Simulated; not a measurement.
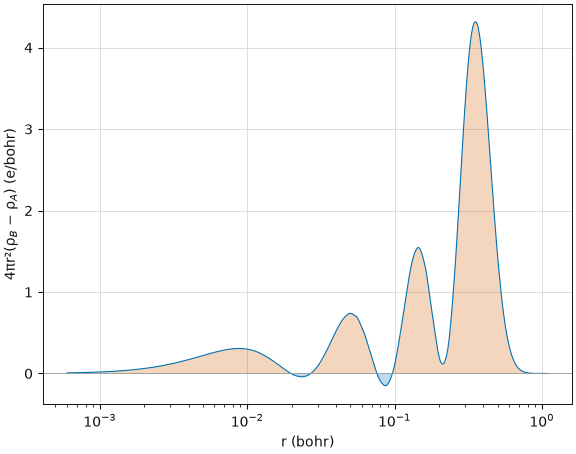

Two charge states of polonium were computed: Po⁵⁵⁺ in [Ar] 3d10 4s1 (high spin); Po⁵⁶⁺ in [Ar] 3d10. All numbers are computed, not measured: non-relativistic Kohn-Sham, r2SCAN, spin-polarised, spherical densities, point nucleus (the in-house radial solver).

The plot shows the radial density of run B less that of run A; on the logarithmic r axis, areas aren't charges.

Which run is A and which is B? Where does the charge move?

Answer. A is Po⁵⁶⁺ in [Ar] 3d10; B is Po⁵⁵⁺ in [Ar] 3d10 4s1 (high spin). B holds 1.0 electrons more than A where the difference is positive (most at r = 0.35 bohr) and hardly less anywhere, a net change of +1. The energy of B less that of A is −3248 eV.

Cost: of two timed runs behind this, the shorter took 0.11 s of wall time and the longer 0.12 s, on one thread (processor not recorded).
